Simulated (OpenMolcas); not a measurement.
## Single-point calculation of CH2ClNS (part 1 of 2)

The run: single-point calculation of CH2ClNS, SMILES N=C(S)Cl. Method and program: SOS-MP2/Sadlej_pVTZ, RHF (OpenMolcas 26.06).

The geometry comes from this level: GFN2-xTB.

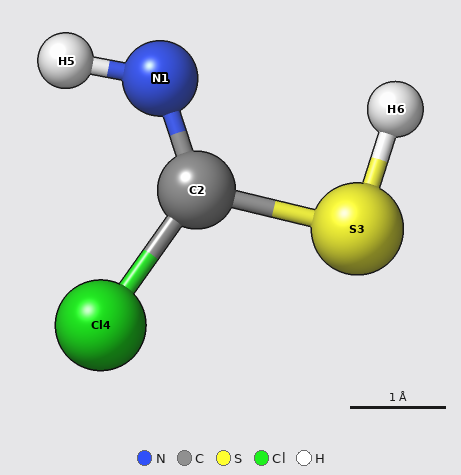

**Figure 1.** The structure (ball-and-stick view, seen on its broad side; atoms are numbered from 1 in the order of the input).

The input
```
>>> EXPORT MOLCAS_PRINT=2

&GATEWAY
 Coord
 6
 angstrom
 N        0.677980       0.571010      -0.603920
 C       -0.200560      -0.182590      -0.154740
 S       -0.465740      -0.343390       1.559790
 Cl      -1.303190      -1.190680      -1.083120
 H        0.793900       0.630210      -1.607420
 H        0.497610       0.515440       1.889420
 Basis = Sadlej_pVTZ
 Group = NoSym
 RICD
 aCD

&SEWARD

&SCF
 Iterations = 82
 Core
 PrOrbitals = 1 1

&MBPT2
 SOSMP2
 Frozen = 12
```

Run on 1 thread of Arm Neoverse V1, 24 GiB of memory available, shared host.

Run as:
```bash
export MOLCAS_MEM=1860
pymolcas run.inp > run.log
```

The program's output
```
--- Start Module: gateway ---

                                              &GATEWAY

                       available to each process: 1.9 GB of memory, 1 thread

++    Symmetry information:
      ---------------------

                    Character Table for C1

                             E
                    a        1  x, y, xy, Rz, z, xz, Ry, yz, Rx, I
--

++    Basis set information:
      ----------------------

      Basis set label: N.SADLEJ_PVTZ.........

      Electronic valence basis set:
      ------------------
      Associated Effective Charge   7.000000 au
      Associated Actual Charge      7.000000 au
      Nuclear Model: Point charge

      Shell  nPrim  nBasis  Cartesian Spherical Contaminant
         s      10       5        X
         p       6       3        X
         d       4       2                 X

      Basis set label: C.SADLEJ_PVTZ.........

      Electronic valence basis set:
      ------------------
      Associated Effective Charge   6.000000 au
      Associated Actual Charge      6.000000 au
      Nuclear Model: Point charge

      Shell  nPrim  nBasis  Cartesian Spherical Contaminant
         s      10       5        X
         p       6       3        X
         d       4       2                 X

      Basis set label: S.SADLEJ_PVTZ.........

      Electronic valence basis set:
      ------------------
      Associated Effective Charge  16.000000 au
      Associated Actual Charge     16.000000 au
      Nuclear Model: Point charge

      Shell  nPrim  nBasis  Cartesian Spherical Contaminant
         s      13       7        X
         p      10       5        X
         d       4       2                 X

      Basis set label: CL.SADLEJ_PVTZ.........

      Electronic valence basis set:
      ------------------
      Associated Effective Charge  17.000000 au
      Associated Actual Charge     17.000000 au
      Nuclear Model: Point charge

      Shell  nPrim  nBasis  Cartesian Spherical Contaminant
         s      13       7        X
         p      10       5        X
         d       4       2                 X

      Basis set label: H.SADLEJ_PVTZ.........

      Electronic valence basis set:
      ------------------
      Associated Effective Charge   1.000000 au
      Associated Actual Charge      1.000000 au
      Nuclear Model: Point charge

      Shell  nPrim  nBasis  Cartesian Spherical Contaminant
         s       6       3        X
         p       4       2        X
--

++    Molecular structure info:
      -------------------------

                    ************************************************
                    **** Cartesian Coordinates / bohr, angstrom ****
                    ************************************************

     Center  Label                x              y              z                     x              y              z
        1      N1               1.281197       1.079053      -1.141243              0.677980       0.571010      -0.603920
        2      C2              -0.379003      -0.345045      -0.292416             -0.200560      -0.182590      -0.154740
        3      S3              -0.880121      -0.648913       2.947576             -0.465740      -0.343390       1.559790
        4      CL4             -2.462672      -2.250059      -2.046800             -1.303190      -1.190680      -1.083120
        5      H5               1.500254       1.190924      -3.037584              0.793900       0.630210      -1.607420
        6      H6               0.940347       0.974040       3.570486              0.497610       0.515440       1.889420

                    ***************************************
                    *    InterNuclear Distances / bohr    *
                    ***************************************

               1 N1            2 C2            3 S3            4 CL4           5 H5            6 H6
    1 N1       0.000000
    2 C2       2.346236        0.000000
    3 S3       4.937165        3.292568        0.000000
    4 CL4      5.091127        3.323946        5.478314        0.000000
    5 H5       1.912226        3.664253        6.698755        5.341049        0.000000
    6 H6       4.725209        4.289835        2.517161        7.316369        6.635294        0.000000

                    *******************************************
                    *    InterNuclear Distances / angstrom    *
                    *******************************************

               1 N1            2 C2            3 S3            4 CL4           5 H5            6 H6
    1 N1       0.000000
    2 C2       1.241575        0.000000
    3 S3       2.612635        1.742352        0.000000
    4 CL4      2.694108        1.758956        2.898999        0.000000
    5 H5       1.011906        1.939039        3.544828        2.826361        0.000000
    6 H6       2.500473        2.270083        1.332024        3.871656        3.511246        0.000000

                    **************************************
                    *    Valence Bond Angles / degree    *
                    **************************************
                          Atom centers                 Phi
                      2 C2       1 N1       5 H5       118.38
--

            Nuclear Potential Energy            196.03359454 au

--- Stop Module: gateway /rc=_RC_ALL_IS_WELL_ ---

--- Start Module: seward ---

                                              &SEWARD

                       available to each process: 1.9 GB of memory, 1 thread

               SEWARD will generate:
                  Multipole Moment integrals up to order  2
                  Kinetic Energy integrals
                  Nuclear Attraction integrals (point charge)
                  One-Electron Hamiltonian integrals
                  Velocity integrals
                  Orbital angular momentum around ( -1.0363  -0.9086   0.0391 )
                  Velocity quadrupole around ( -1.0363  -0.9086   0.0391 )
                  RI decomposed two-electron repulsion integrals stored Cholesky style
                   - aCD auxiliary basis
                   - CD Threshold:   1.00E-04

                   Integrals are discarded if absolute value <: 1.00E-14
                   Integral cutoff threshold is set to       <: 1.00E-16

            Nuclear Potential Energy            196.03359454 au

      Basis set specifications :
      Symmetry species         a
      Basis functions          130

--- Stop Module: seward /rc=_RC_ALL_IS_WELL_ ---
--- Module seward spent 2 seconds ---

--- Start Module: scf ---

                                                &SCF

                       available to each process: 1.9 GB of memory, 1 thread

++    Input section:
      --------------

      Header of the integral files:

      Cartesian coordinates in angstrom:
      -----------------------------------------------------
      No.  Label        X            Y            Z
      -----------------------------------------------------
       1   N1         0.67798000   0.57101000  -0.60392000
       2   C2        -0.20056000  -0.18259000  -0.15474000
       3   S3        -0.46574000  -0.34339000   1.55979000
       4   CL4       -1.30319000  -1.19068000  -1.08312000
       5   H5         0.79390000   0.63021000  -1.60742000
       6   H6         0.49761000   0.51544000   1.88942000
      -----------------------------------------------------
      Nuclear repulsion energy =  196.03359454
--

++    Orbital specifications:
      -----------------------

      Symmetry species               1
                                     a
      Frozen orbitals                0
      Aufbau                        24
      Start temperature = 0.500
      End temperature   = 0.010
      Temperature Factor= 0.460
      Deleted orbitals               0
      Total number of orbitals     130
      Number of basis functions    130
--

      Molecular charge                           0.000

++    Optimization specifications:
      ----------------------------

      SCF Algorithm: LK-RI/DF
      LK screening threshold:                     4.50E-02
      Local-Exchange (LK) algorithm.
       - the density matrix is decomposed
      The actual AO density is used
      Number of density matrices in core                 5
      Maximum number of NDDO SCF iterations             82
      Maximum number of HF SCF iterations               82
      Threshold for SCF energy change             1.00E-09
      Threshold for density matrix                1.00E-04
      Threshold for Fock matrix                   1.50E-04
      Threshold for linear dependence             1.00E-09
      Threshold at which DIIS is turned on        1.50E-01
      Maximum depth in the DIIS procedure                5
      Maximum depth in the BFGS Hessian update          30
      Threshold at which QNR/C2DIIS is turned on  7.50E-02
      Threshold for Norm(delta) (QNR/C2DIIS)      1.00E-03
      All orbitals punched on: SCFORB
--

      Starting vectors from core diagonalization

++ Convergence information
                                   SCF        iterations: Energy and convergence statistics

Iter     Tot. SCF        One-elec.       Two-elec.     Energy      Max Dij or  Max Fij      DNorm      TNorm      AccCon     Time
         Energy          Energy          Energy        Change      Delta Norm                                                in Sec.
   1  -895.104523362 -1795.501409730   704.363291827   0.00E+00    1.65E-01*   3.91E+00*    6.10E+01   2.92E+02   None         1.
   2  -898.677282676 -1554.389627013   459.678749795  -3.57E+00*   3.51E-01*   9.62E-01*    7.87E+02   2.41E+02   EDIIS        1.
   3  -940.374030380 -1698.008765485   561.601140564  -4.17E+01*   3.41E-01*   5.41E-01*    3.71E+01   2.65E+02   EDIIS        1.
   4  -939.386895555 -1690.737357973   555.316867876   9.87E-01*   3.02E-01*   3.50E-01*    1.30E+01   2.67E+02   EDIIS        1.
   5  -950.297590281 -1701.237351113   554.906166290  -1.09E+01*   2.99E-01*   1.49E-01*    9.68E+00   2.66E+02   EDIIS        0.
   6  -950.408962664 -1702.151418990   555.708861784  -1.11E-01*   1.17E-01*   8.92E-02*    9.82E+00   2.66E+02   EDIIS        0.
   7  -950.512232520 -1700.275226817   553.729399756  -1.03E-01*   6.21E-02*   4.74E-02*    9.63E+00   2.66E+02   EDIIS        0.
   8  -950.517928149 -1701.416038281   554.864515591  -5.70E-03*   2.08E-02*   2.45E-02*    9.68E+00   2.66E+02   EDIIS        0.

       Fermi aufbau procedure completed!
      nOcc=   24

   9  -950.525957268 -1700.840474437   554.280922628  -8.03E-03*   9.05E-03*   3.77E-03*    9.64E+00   2.66E+02   c2DIIS       0.
  10  -950.526357603 -1700.923512268   554.363560123  -4.00E-04*   3.71E-03*   9.34E-04*    9.64E+00   2.66E+02   QNRc2DIIS    0.
  11  -950.526386159 -1700.927197769   554.367217069  -2.86E-05*   4.59E-03*   7.17E-04*    9.64E+00   2.66E+02   QNRc2DIIS    0.
  12  -950.526396377 -1700.928209133   554.368218215  -1.02E-05*   5.77E-04    1.27E-04     9.64E+00   2.66E+02   QNRc2DIIS    0.
  13  -950.526397222 -1700.927053658   554.367061894  -8.45E-07*   3.59E-04    7.61E-05     9.64E+00   2.66E+02   QNRc2DIIS    0.
  14  -950.526397311 -1700.928948440   554.368956588  -8.86E-08*   1.02E-04    2.96E-05     9.64E+00   2.66E+02   QNRc2DIIS    0.
  15  -950.526397340 -1700.927981483   554.367989601  -2.92E-08*   1.73E-05    2.32E-06     9.64E+00   2.66E+02   QNRc2DIIS    0.
  16  -950.526397341 -1700.927915089   554.367923207  -6.59E-10    1.27E-05    1.36E-06     9.64E+00   2.66E+02   QNRc2DIIS    0.

       Convergence after  16 Iterations
--
```

Run time: the OpenMolcas run behind this (6 atoms in its input) needed 11 s of wall time on one thread of Arm Neoverse V1. The machine was shared, so the time is rough.
